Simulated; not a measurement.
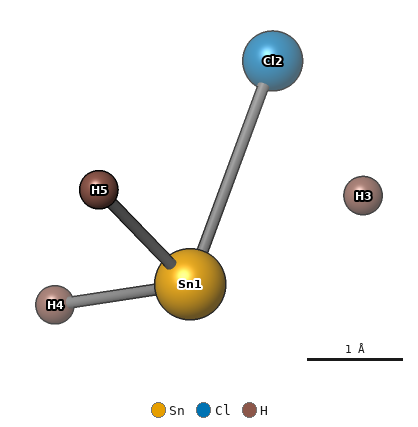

Figure 1. The input geometry (ball-and-stick view, seen at a tilt; atoms are numbered from 1 in the order of the input). Sticks mark near contacts. Bond lengths as drawn: Cl–Sn 2.82 Å and H–Sn 1.81 Å.

# Geometry relaxation of SnH3Cl

- system: SnH3Cl
- method: RKS PBE-D4/def2-SVP

The input holds or restrains some coordinates. It belongs to a series of runs on one base structure; here: pulled along the bonds that form and break, towards end A. Figures and captions count atoms from 1; the log counts them from 0 in places.

**Log**
```
The last accepted step is kept in [file] (removed where the run ends without a failure and the disk answers)
Engine: dft, aarch64-unknown-linux-gnu
Functional definition: PBE
  parameter kappa = 0.804
  parameter beta = 0.06672455060314922
  exchange = pbe_x(kappa = kappa, mu = beta*pi^2/3)
  correlation = pbe_c(beta = beta)
660 factors; their error is unknown
mean field evaluation 1: about -18390.8154 eV, gradient 1.4e1 eV
mean field evaluation 2: about -18389.2946 eV, gradient 2.1e1 eV
mean field evaluation 4: about -18391.6689 eV, gradient 4.4e0 eV
mean field evaluation 8: about -18391.7397 eV, gradient 8.3e-2 eV
mean field evaluation 16: about -18391.7397 eV, gradient 8.9e-6 eV
mean field -18391.73967645 eV, -675.8839667405 hartree, gradient 8.9e-6 eV, S^2 0.000000; 0 other end points of the search recorded, 0 dependent functions left out
the calculation of the forces begins
reference -18391.73970896 eV, -675.8839679354 hartree; 21, 21 occupied and 38, 38 virtual orbitals, 660 factors
relax step   1: F+E_penalty+E_count = -18391.82972206 eV  Δ(F+E_penalty+E_count) = +0.000e0 eV  max|allowed force component| = 1.535e0 eV/Å  E_restraint = 18.64873187 eV  max|allowed force component, restraints' pulls added| = 2.478e1 eV/Å  Δτ_max = 0.0000 Å  (25 SCF iters, accepted)
  distance H 2 - Cl 1 = 1.7469 Å
  distance Sn 0 - Cl 1 = 2.8203 Å
  distance Sn 0 - H 2 = 2.2432 Å
these checks for a lower state are left out or cut short: starts, cluster_reference, orbital_swaps, neighbouring_geometries, increment
660 factors; their error is unknown
mean field -18391.66703320 eV, -675.8812971505 hartree, gradient 1.1e-5 eV, S^2 0.000000; 0 other end points of the search recorded, 0 dependent functions left out
the calculation of the forces begins
reference -18391.66706640 eV, -675.8812983706 hartree; 21, 21 occupied and 38, 38 virtual orbitals, 660 factors
relax step   2: F+E_penalty+E_count = -18391.75587592 eV  Δ(F+E_penalty+E_count) = +7.385e-2 eV  max|allowed force component| = 1.343e0 eV/Å  E_restraint = 7.79329458 eV  max|allowed force component, restraints' pulls added| = 1.405e1 eV/Å  Δτ_max = 0.1950 Å  (33 SCF iters, accepted)
  distance H 2 - Cl 1 = 2.0243 Å
  distance Sn 0 - Cl 1 = 2.6723 Å
  distance Sn 0 - H 2 = 1.9896 Å
these checks for a lower state are left out or cut short: starts, cluster_reference, orbital_swaps, neighbouring_geometries, increment
660 factors; their error is unknown
mean field evaluation 32: about -18392.0004 eV, gradient 2.2e-5 eV
mean field -18392.00038520 eV, -675.8935476105 hartree, gradient 2.2e-5 eV, S^2 0.000000; 0 other end points of the search recorded, 0 dependent functions left out
the calculation of the forces begins
reference -18392.00041905 eV, -675.8935488545 hartree; 21, 21 occupied and 38, 38 virtual orbitals, 660 factors
relax step   3: F+E_penalty+E_count = -18392.08614310 eV  Δ(F+E_penalty+E_count) = -3.303e-1 eV  max|allowed force component| = 1.969e0 eV/Å  E_restraint = 2.09944446 eV  max|allowed force component, restraints' pulls added| = 7.186e0 eV/Å  Δτ_max = 0.1949 Å  (32 SCF iters, accepted)
  distance H 2 - Cl 1 = 2.3218 Å
  distance Sn 0 - Cl 1 = 2.5796 Å
  distance Sn 0 - H 2 = 1.8274 Å
these checks for a lower state are left out or cut short: starts, cluster_reference, orbital_swaps, neighbouring_geometries, increment
660 factors; their error is unknown
mean field -18392.89194481 eV, -675.9263118219 hartree, gradient 1.2e-5 eV, S^2 0.000000; 0 other end points of the search recorded, 0 dependent functions left out
the calculation of the forces begins
reference -18392.89197953 eV, -675.9263130977 hartree; 21, 21 occupied and 38, 38 virtual orbitals, 660 factors
relax step   4: F+E_penalty+E_count = -18392.97693569 eV  Δ(F+E_penalty+E_count) = -8.908e-1 eV  max|allowed force component| = 1.165e0 eV/Å  E_restraint = 0.13079585 eV  max|allowed force component, restraints' pulls added| = 2.972e0 eV/Å  Δτ_max = 0.1990 Å  (30 SCF iters, accepted)
  distance H 2 - Cl 1 = 2.5775 Å
  distance Sn 0 - Cl 1 = 2.4475 Å
  distance Sn 0 - H 2 = 1.7675 Å
these checks for a lower state are left out or cut short: starts, cluster_reference, orbital_swaps, neighbouring_geometries, increment
660 factors; their error is unknown
mean field -18393.40452433 eV, -675.9451487717 hartree, gradient 1.3e-5 eV, S^2 0.000000; 0 other end points of the search recorded, 0 dependent functions left out
the calculation of the forces begins
reference -18393.40455938 eV, -675.9451500598 hartree; 21, 21 occupied and 38, 38 virtual orbitals, 660 factors
relax step   5: F+E_penalty+E_count = -18393.48892677 eV  Δ(F+E_penalty+E_count) = -5.120e-1 eV  max|allowed force component| = 6.790e-1 eV/Å  E_restraint = 0.02878495 eV  max|allowed force component, restraints' pulls added| = 1.043e0 eV/Å  Δτ_max = 0.1988 Å  (26 SCF iters, accepted)
  distance H 2 - Cl 1 = 2.6661 Å
  distance Sn 0 - Cl 1 = 2.4038 Å
  distance Sn 0 - H 2 = 1.7240 Å
these checks for a lower state are left out or cut short: starts, cluster_reference, orbital_swaps, neighbouring_geometries, increment
660 factors; their error is unknown
mean field -18393.44756969 eV, -675.9467306595 hartree, gradient 1.3e-5 eV, S^2 0.000000; 0 other end points of the search recorded, 0 dependent functions left out
the calculation of the forces begins
reference -18393.44760474 eV, -675.9467319476 hartree; 21, 21 occupied and 38, 38 virtual orbitals, 660 factors
relax step   6: F+E_penalty+E_count = -18393.53219173 eV  Δ(F+E_penalty+E_count) = -4.326e-2 eV  max|allowed force component| = 7.579e-1 eV/Å  E_restraint = 0.02291801 eV  max|allowed force component, restraints' pulls added| = 8.599e-2 eV/Å  Δτ_max = 0.0717 Å  (23 SCF iters, accepted)
  distance H 2 - Cl 1 = 2.6655 Å
  distance Sn 0 - Cl 1 = 2.3942 Å
  distance Sn 0 - H 2 = 1.6955 Å
660 factors; their error is unknown
mean field evaluation 64: about -18393.4476 eV, gradient 5.9e-2 eV
```

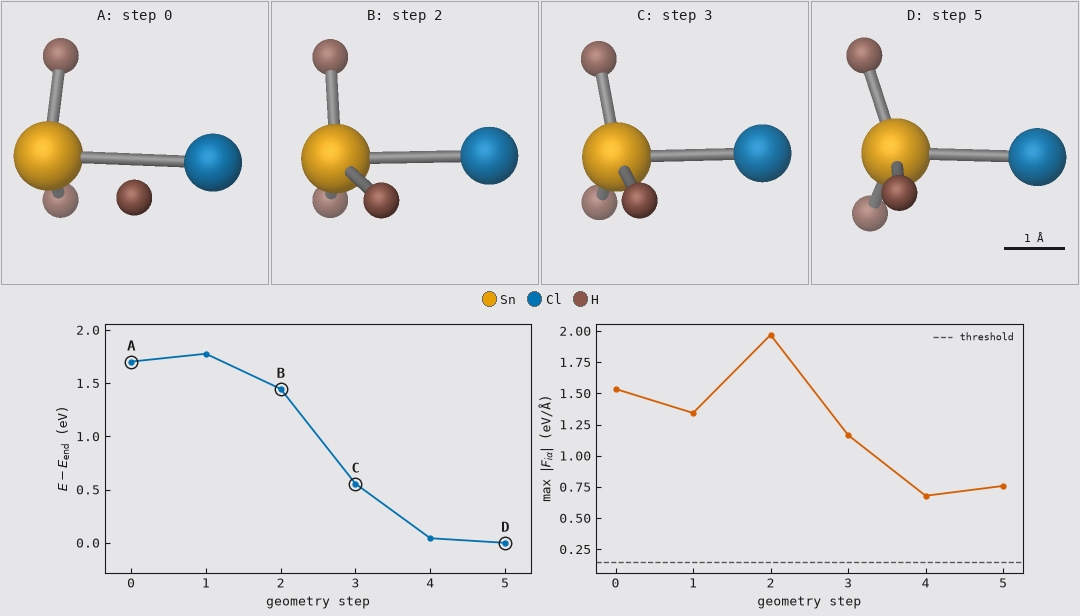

Figure 2. Frames of the restrained relaxation (ball-and-stick view, seen at a tilt) above the curves, on which the letters mark them (the first geometry is step 0 here and step 1 in the log).

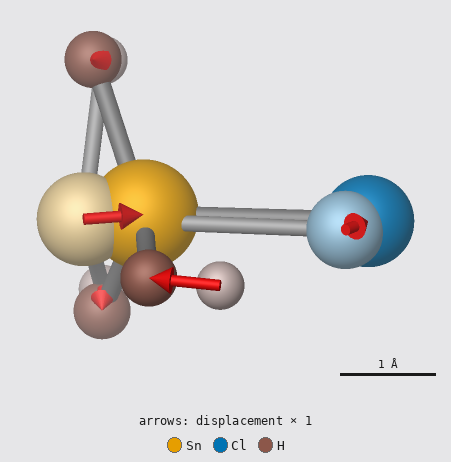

Figure 3. Start (faint) and end (solid) with the displacements as red arrows, at true length (ball-and-stick view, seen at a tilt). The two geometries are laid on each other by the best rigid fit. Over 5 geometry steps the energy falls by 1.702 eV. Largest force component: 1.5 eV/Å at the start, 0.76 eV/Å at the end. The atom that moves furthest after the best rigid fit is H3 (0.77 Å). Largest moves by element: H 0.77 Å, Sn 0.64 Å, Cl 0.41 Å. Among the contacts that change: Sn1–H3 2.243 → 1.695 Å, Sn1–Cl2 2.820 → 2.394 Å, Sn1–H4 1.811 → 1.729 Å. New bonds form: Sn1–H3 (2.24 → 1.70 Å). Among the angles that change: H4–Sn1–H5 92.2° → 112.7°, Cl2–Sn1–H5 90.0° → 110.4°, Cl2–Sn1–H4 93.6° → 110.5°. (Atoms are counted from 1 in the order of the input.)

```
mean field -18393.44756969 eV, -675.9467306595 hartree, gradient 1.3e-5 eV, S^2 0.000000; 1 other end points of the search recorded, 0 dependent functions left out
the calculation of the forces begins
reference -18393.44760474 eV, -675.9467319476 hartree; 21, 21 occupied and 38, 38 virtual orbitals, 660 factors
Total energy: -18393.53222678 eV, -675.9498417501 hartree
Atom 0 at    -0.180683    -0.062783     0.233672 Å, force     0.331141     0.108667    -0.425290 eV/Å
Atom 1 at     1.355806     0.648072    -1.459332 Å, force     0.440279     0.613108     0.177939 eV/Å
Atom 2 at    -0.515495    -1.190478    -0.987348 Å, force    -0.757852    -0.651053     0.353805 eV/Å
Atom 3 at    -1.334160     1.181144     0.566667 Å, force     0.051673    -0.082553    -0.020463 eV/Å
Atom 4 at     0.674632    -0.575955     1.646342 Å, force    -0.065242     0.011832    -0.085991 eV/Å
Dipole moment:    -0.401171    -0.174834     0.460259 e Å
```

**Trajectory as extended XYZ (Å, eV, eV/Å), 6 frames, from step=1 to step=6**
```
5
Properties=species:S:1:pos:R:3:forces:R:3 step=1 energy=-18391.82972
Sn   -0.6180   -0.4077    0.5485    0.5653   0.5288  -0.3740
Cl    1.1446    0.2907   -1.5395   -1.2937  -1.3347  -0.1816
H    -0.0751   -0.9598   -1.5568    1.1063   1.5353   0.9045
H    -1.1756    1.2963    0.8033   -0.0851  -0.4125  -0.1568
H     0.7242   -0.2195    1.7445   -0.2928  -0.3169  -0.1923
5
Properties=species:S:1:pos:R:3:forces:R:3 step=2 energy=-18391.75588
Sn   -0.5340   -0.4013    0.3936    1.1149   1.3426  -0.2316
Cl    1.2059    0.3879   -1.4749   -0.5087  -0.4378  -0.0275
H    -0.2160   -1.0528   -1.4593    0.1025   0.6940   1.3028
H    -1.1756    1.2896    0.8004   -0.1321  -0.9240  -0.4603
H     0.7198   -0.2234    1.7402   -0.5767  -0.6748  -0.5834
5
Properties=species:S:1:pos:R:3:forces:R:3 step=3 energy=-18392.08614
Sn   -0.4510   -0.3677    0.2813    1.5960   1.9689  -0.1109
Cl    1.2813    0.4934   -1.4253   -0.2835  -0.0388   0.2895
H    -0.3572   -1.1507   -1.3673   -0.4664   0.0542   1.2184
H    -1.1795    1.2666    0.7869   -0.1810  -1.1137  -0.6377
H     0.7066   -0.2417    1.7244   -0.6650  -0.8706  -0.7593
5
Properties=species:S:1:pos:R:3:forces:R:3 step=4 energy=-18392.97694
Sn   -0.3167   -0.2395    0.2161    1.1654   1.0886  -0.5679
Cl    1.3390    0.5836   -1.3875    0.1252   0.3720   0.2460
H    -0.4893   -1.2272   -1.2395   -0.7151  -0.2256   1.1488
H    -1.2064    1.2006    0.7322   -0.2768  -0.5330  -0.4627
H     0.6735   -0.3175    1.6788   -0.2988  -0.7021  -0.3641
5
Properties=species:S:1:pos:R:3:forces:R:3 step=5 energy=-18393.48893
Sn   -0.1989   -0.0934    0.2208    0.4324   0.1766  -0.4178
Cl    1.3680    0.6308   -1.4522    0.3493   0.5681   0.2313
H    -0.5260   -1.2035   -1.0570   -0.6790  -0.4190   0.6704
H    -1.3243    1.1821    0.6140    0.0979  -0.2373  -0.1559
H     0.6812   -0.5161    1.6745   -0.2006  -0.0885  -0.3279
5
Properties=species:S:1:pos:R:3:forces:R:3 step=6 energy=-18393.53219
Sn   -0.1807   -0.0628    0.2337    0.3311   0.1087  -0.4253
Cl    1.3558    0.6481   -1.4593    0.4403   0.6131   0.1779
H    -0.5155   -1.1905   -0.9873   -0.7579  -0.6511   0.3538
H    -1.3342    1.1811    0.5667    0.0517  -0.0826  -0.0205
H     0.6746   -0.5760    1.6463   -0.0652   0.0118  -0.0860
```

This output came from the following input.

**The input**
```yaml
crystal:
  periodic: [false, false, false]
  atoms:
    - { symbol: Sn, position_ang: [-0.618, -0.4077, 0.5485] }
    - { symbol: Cl, position_ang: [1.1446, 0.2907, -1.5395] }
    - { symbol: H, position_ang: [-0.0751, -0.9598, -1.5568] }
    - { symbol: H, position_ang: [-1.1756, 1.2963, 0.8033] }
    - { symbol: H, position_ang: [0.7242, -0.2195, 1.7445] }
basis:
  gaussian: { orbitals: def2-SVP }
hamiltonian:
  xc: pbe
  dispersion: d4
relax:
  f_tol: 0.15
  max_steps: 25
  restrain:
    - { distance: [2, 1], at: 2.63, k: 30.0 }
    - { distance: [0, 1], at: 2.41, k: 30.0 }
    - { distance: [0, 2], at: 1.7, k: 30.0 }
```

Launched with:
```bash
dft run input.yaml --threads 1 --pin off --max-ram 2048MiB --backend cpu --events-out ev --progress --plain --runs-dir out
```

**Results in brief**

```tsv
quantity	value
outcome	converged under the restraints of the input
total energy	−18393.5322 eV
mean-field energy	−18393.4476 eV
largest force (length of the vector) at the end, held atoms and coordinates included	1.060 eV/Å
hardware	1 thread of an Arm (aarch64) CPU, shared host
wall time	8.8 s
peak memory	0.12 GiB
```
